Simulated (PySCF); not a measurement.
# C2H6BF3O (B(OMe2)F3): what the fields show

| atom | x (Å) | y (Å) | z (Å) |
| --- | --- | --- | --- |
| B | 0.2664 | -0.2970 | -1.5246 |
| O | 0.1752 | -0.3086 | 0.1654 |
| C | -1.1350 | -0.5040 | 0.6875 |
| C | 0.9197 | 0.7187 | 0.8107 |
| H | -1.5790 | -1.3239 | 0.1143 |
| H | -1.7338 | 0.4121 | 0.5656 |
| H | -1.0582 | -0.7769 | 1.7494 |
| H | 0.4088 | 1.6877 | 0.6989 |
| H | 1.0334 | 0.4619 | 1.8733 |
| H | 1.8975 | 0.7490 | 0.3197 |
| F | 1.6009 | -0.2586 | -1.7379 |
| F | -0.4050 | 0.8378 | -1.8490 |
| F | -0.3604 | -1.4502 | -1.8512 |

Geometry: PBE0-D3(BJ)/def2-SVP.

Theory: PySCF, CAM-B3LYP/def2-SVPD, SCF density, gas phase.

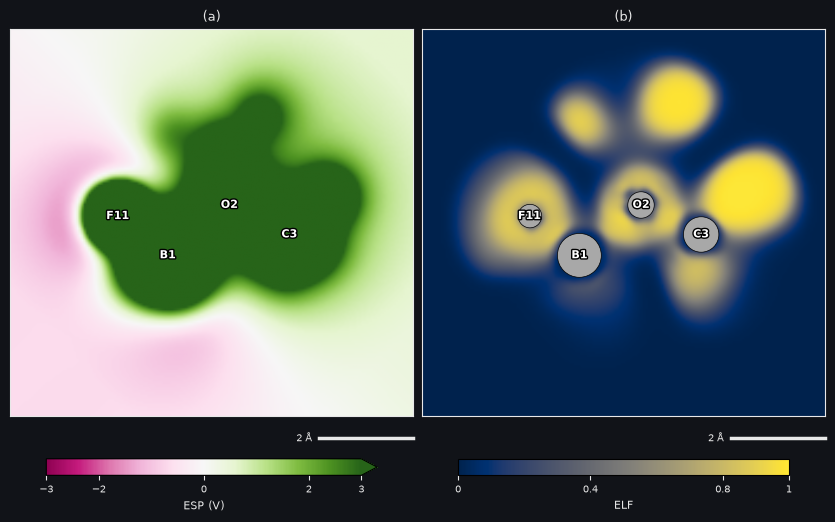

Figure 1. (a) electrostatic potential; (b) ELF on the plane of atoms B1, O2 and C3. Grey discs cover the atomic cores in the ELF map.

**What do the fields say about this system?**

The plane passes through B, O, C and F nuclei. B–F (1.35 Å): the ELF peaks at about 0.85 between the atoms (a polar covalent bond). C–O (1.42 Å): the ELF peaks at about 0.90 between the atoms: a shared but strongly polarised pair. B–O (1.69 Å): the ELF peaks at about 0.95 between the atoms; a polar covalent bond. The ELF also peaks beside F11, away from the bonds: lone-pair regions. In this plane, outside the dense part of the molecule, the potential is most negative (−1.4 V) near F11.

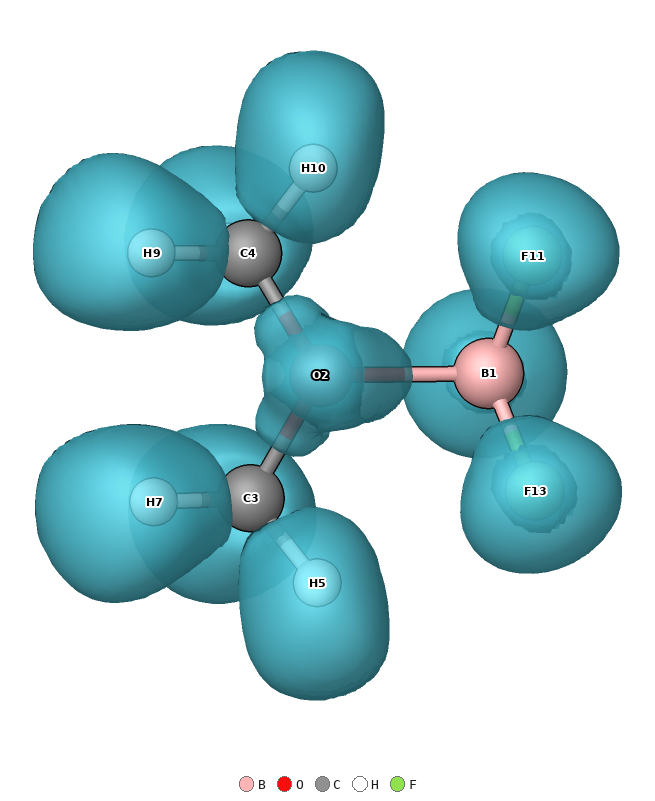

Figure 2. Isosurface of the electron localisation function at 0.75 (cyan), seen across its widest extent. Core shells and regions of very low density are left out.

**What do the ELF domains correspond to?**

The surface consists of six regions around hydrogen nuclei, three regions on F in which the atom's valence shell and bonds are merged and one region on O in which the atom's valence shell and bonds are merged.

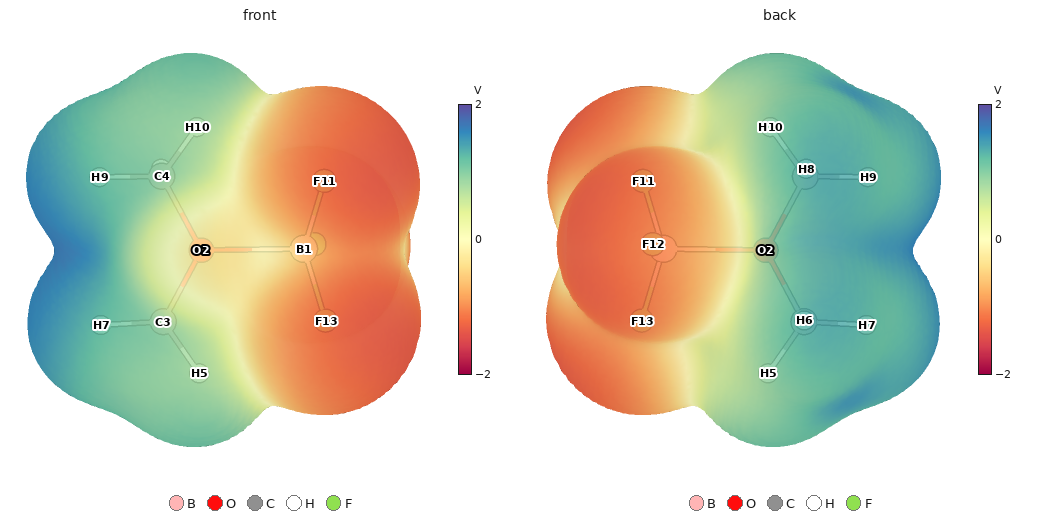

Figure 3. The molecular electrostatic potential painted on the density surface at 0.002 e/bohr³, seen from the front and from behind; the colour scale runs from red (negative) to blue (positive).

**Describe the electrostatic potential map.**

The most negative region (about −1.3 V) lies over F11, F12 and F13, the most positive (about +1.7 V) over H7 and H9.

**What dipole moment does the calculation give?**

Its dipole moment is 5.41 D.

The TDDFT CAM-B3LYP/def2-SVPD run behind this (13 atoms in its input) took 1.8 min on one thread of Intel Xeon at 2.5 GHz, with a peak memory of 0.94 GiB. The host was shared with other jobs, which can slow a run.
